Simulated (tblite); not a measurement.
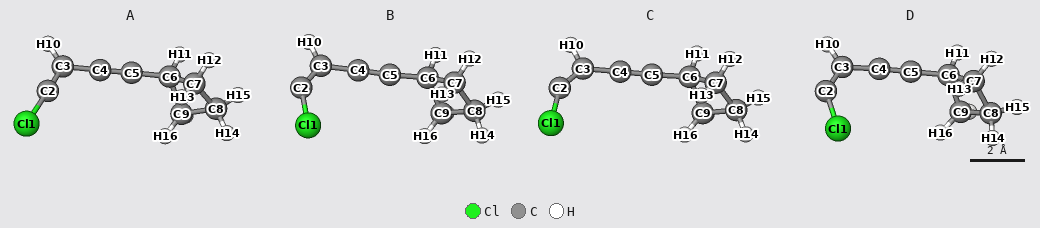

4 geometries from one relaxation of C$_{8}$H$_{8}$Cl (multiplicity 2), in shuffled order. The picture is a ball-and-stick view, seen at a tilt.

Method: GFN2-xTB geometry optimisation, gas phase in tblite. 

**Order the frames from highest to lowest energy.**

A, C, B, D. They are steps 0, 15, 46, 82, at +15.4 kcal/mol, +4.09 kcal/mol, +0.52 kcal/mol relative to the last. After 82 geometry steps the energy has fallen by 15.4 kcal/mol. The atom that moves furthest after the best rigid fit is the Cl atom (1.20 Å). Largest moves by element: Cl 1.20 Å, H 0.62 Å, C 0.31 Å. Near-neighbour distances that change, for instance: C–Cl 1.759 → 1.653 Å, C–H 1.100 → 1.088 Å, C–C 1.304 → 1.315 Å, C–C 1.546 → 1.535 Å. Among the angles between lasting bonds that change: Cl–C–C 178.4° → 135.6°, C–C–C 117.5° → 123.1°, C–C–H 120.1° → 116.9°.

Cost: the GFN2-xTB geometry optimisation behind this (17 atoms in its input) took 0.53 s (wall time) on one thread of Arm Neoverse V2, with a peak memory of 0.18 GiB. The host was shared, so the time is rough.
